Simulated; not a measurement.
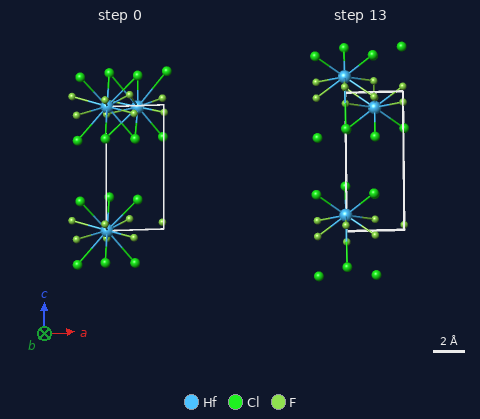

The structure of a crystal of HfCl2F2 (a generated structure, set up in P1) (coarse preliminary run) before (left) and after (right) a relaxation, at one scale.

Style: ball-and-stick. Shown: the cell of the calculation, along the b axis.

Method: DFT PBE, scalar-relativistic, plane waves, PAW. Settings: plane-wave cutoff 420 eV; k-point mesh 4 × 2 × 2; occupations gaussian; smearing width 0.1 eV; no spin polarisation; cell and atoms relaxed; force threshold 0.025 eV/Å; at most 60 steps.

**Describe what moved and what it gained.**

The run was cut off at its time limit before the relaxation converged, so the last structure is only a point on the way. After 12 accepted moves (13 points after the start) the energy has fallen by 677 meV per atom. The largest force component goes from 5.9 to 0.027 eV/Å. The pressure goes from 8.63 to 0.14 GPa. The SCF was repeated once at an unchanged geometry on a basis and grid sized afresh for the cell, which shifted the energy by 4.3 meV per atom at most. The atom that moves furthest relative to the cell is a Hf atom (1.01 Å roughly along [0 −1 3]). Largest moves by element: Hf 1.01 Å, F 0.71 Å, Cl 0.63 Å. Cell: a 3.741 → 3.747 Å (+0.2 %), b 6.412 → 5.540 Å (−13.6 %), c 8.070 → 9.000 Å (+11.5 %), α 90.5° → 91.4°, β 88.1° → 89.1°, γ 91.1° → 90.2°. Volume −3.4 %. Near-neighbour distances that change, for instance: Cl–Hf 2.902 → 4.536 Å, Cl–Hf 3.079 → 4.533 Å, Cl–Hf 3.150 → 4.537 Å, Cl–Hf 3.277 → 4.533 Å. Bonds break, among them: Cl–Hf (2.90 → 4.54 Å), Cl–Hf (3.08 → 4.53 Å), Cl–Hf (3.15 → 4.54 Å), Cl–Hf (3.28 → 4.53 Å). Among the angles between lasting bonds that change: Hf–F–Hf 93.0° → 117.1°, Hf–F–Hf 121.6° → 103.0°, Hf–Cl–Hf 78.1° → 93.0°. The space group (tolerance 0.01 Å) goes from P1 (No. 1) to P-1 (No. 2). The run took 3.9 min on 1 thread of Arm Neoverse V1, on a shared host, peak memory 0.5 GiB.

Limits of the set-up: layers or molecules are held without a dispersion correction, so their spacing is unreliable.
